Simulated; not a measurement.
**Cl2H2Si···CH4: density, localisation and related maps**

Input file:

```
crystal:
  periodic: [false, false, false]
  atoms:
    - {symbol: Si, position_ang: [-1.950909, -0.414851, 0.114832]}
    - {symbol: C, position_ang: [1.927037, 0.275485, -0.118560]}
    - {symbol: H, position_ang: [-0.894967, -1.439103, 0.011449]}
    - {symbol: H, position_ang: [-3.306125, -0.995307, 0.178020]}
    - {symbol: Cl, position_ang: [-1.847167, 0.796189, -1.524544]}
    - {symbol: H, position_ang: [1.420679, 0.688330, 0.753649]}
    - {symbol: Cl, position_ang: [-1.639450, 0.673638, 1.812963]}
    - {symbol: H, position_ang: [2.925470, 0.705134, -0.194786]}
    - {symbol: H, position_ang: [1.359370, 0.517176, -1.016855]}
    - {symbol: H, position_ang: [2.006060, -0.806691, -0.016066]}
basis:
  gaussian: {orbitals: def2-TZVPP}
hamiltonian: {xc: pbe0, dispersion: d4}
output: {orbitals: {seedname: orbitals}}
```

Run with:

```sh
dft run in.yaml --threads 4 --pin off --events-out ev --progress --plain --max-ram 9574MiB
```

The product side of a reaction path; geometry: PBE0-D4/def2-TZVP.

Method: RKS PBE0-D4/def2-TZVPP.

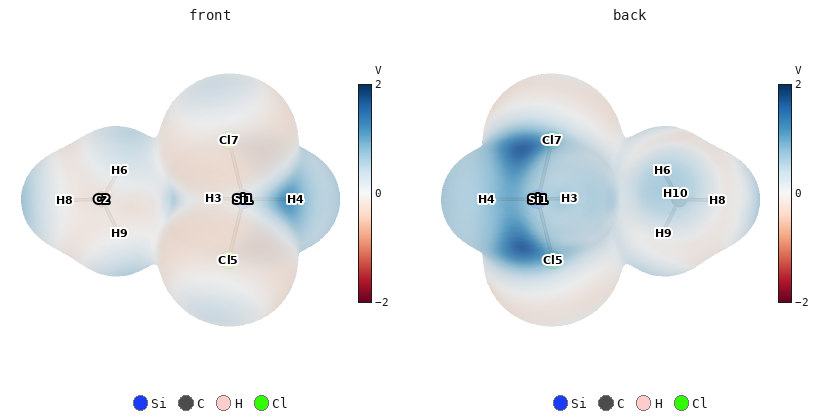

Figure 1. The electrostatic potential painted on the density surface at 0.002 e/bohr³, seen from the front and from behind; the colour scale runs from red (negative) to blue (positive).

Where is the surface potential most negative and most positive?

Answer. The most negative region (about −0.3 V) lies over Cl5 and Cl7, the most positive (about +1.6 V) over Si1. Cl5 shows a σ-hole: about +0.3 V at the tip opposite its bond, against about −0.1 V on its flanks. Cl7 shows a σ-hole: about +0.3 V at the tip opposite its bond, against about −0.1 V on its flanks.

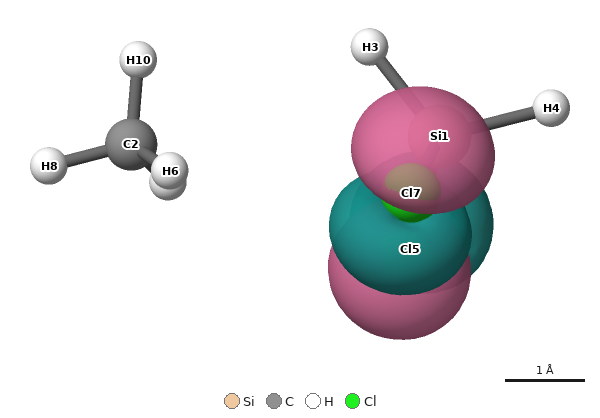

Figure 2. The HOMO−1 at ±0.15 Å⁻³ᐟ² (teal and pink are the two phases), seen from one side.

Describe this orbital and give its energy.

Answer. Its weight (Hirshfeld) is mainly on Cl5 (about 50 %) and Cl7 (about 45 %); largely a combination of lone pairs on Cl5 and Cl7. Its energy is −9.44 eV.

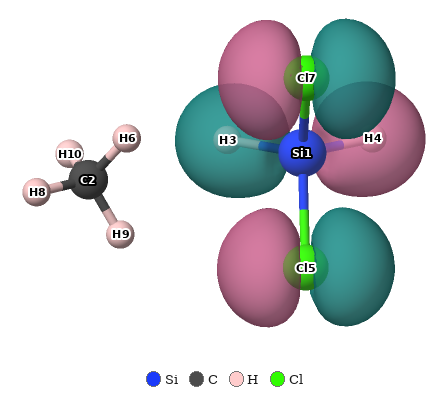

Figure 3. The HOMO at ±0.1 Å⁻³ᐟ² (teal and pink are the two phases), seen at a tilt.

What is the character of this orbital?

Answer. Its weight (Hirshfeld) is mainly on Cl5 (about 30 %), Cl7 (about 30 %), Si1 (about 15 %), H4 (about 15 %) and H3 (about 10 %). Its energy is −9.09 eV.

Timing: the PBE0-D4/def2-TZVPP run behind this (10 atoms in its input) took 2.5 s of wall time on 4 threads of Arm Neoverse V2. The host was shared with other jobs. The program was a development build.
